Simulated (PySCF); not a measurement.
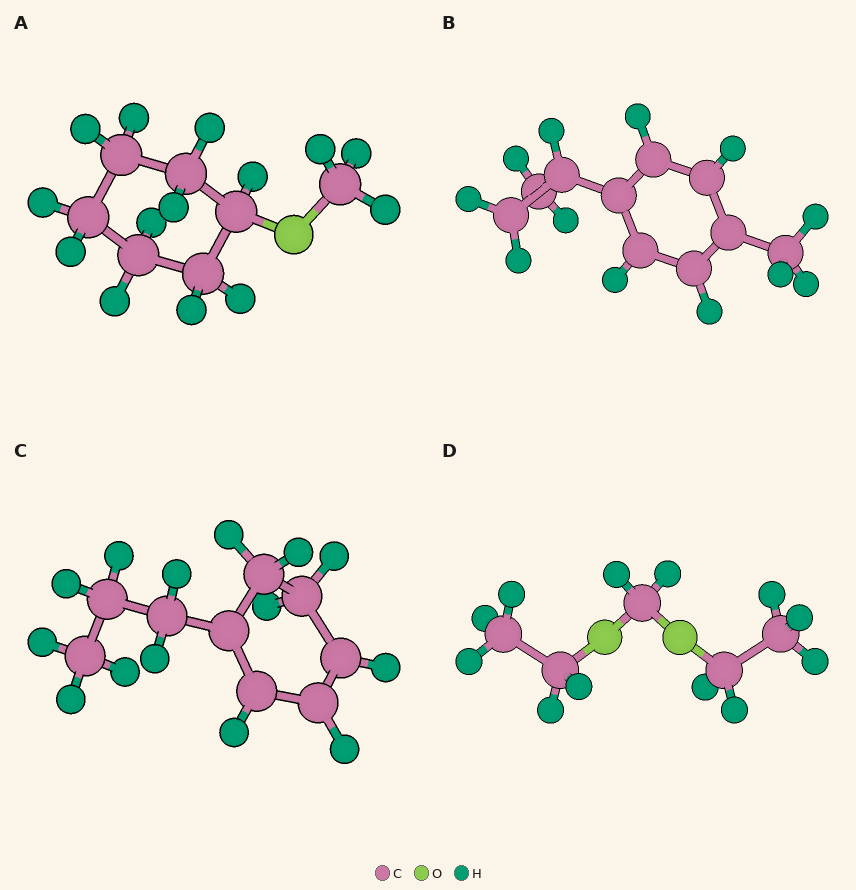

Figure drawn from computed geometries.

```xyz
22
charge 0, multiplicity 1
C     3.0238   -0.1502    0.1807
O     1.8468   -0.5272    0.8217
C     0.6662   -0.3063    0.0923
C     0.2857    1.1711    0.0154
C    -1.0593    1.3681   -0.6769
C    -2.1586    0.5553   -0.0021
C    -1.7811   -0.9204    0.0746
C    -0.4339   -1.1160    0.7594
H     3.1137   -0.6123   -0.8231
H     3.8655   -0.4969    0.7971
H     3.1207    0.9455    0.0579
H     0.8023   -0.6845   -0.9461
H     1.0688    1.7437   -0.5067
H     0.2429    1.5590    1.0486
H    -0.9744    1.0555   -1.7336
H    -1.3224    2.4378   -0.6948
H    -3.1144    0.6819   -0.5357
H    -2.3183    0.9420    1.0206
H    -1.7353   -1.3361   -0.9485
H    -2.5599   -1.4929    0.6031
H    -0.4918   -0.7946    1.8140
H    -0.1379   -2.1765    0.7703
```

### Which picture belongs to the input above?

A. The file holds C7H14O, `COC1CCCCC1`.

Run times: 4 timed runs behind this (inputs of 19 to 23 atoms) needed 45 s to 4 min of wall time each, on one thread (processor not recorded).
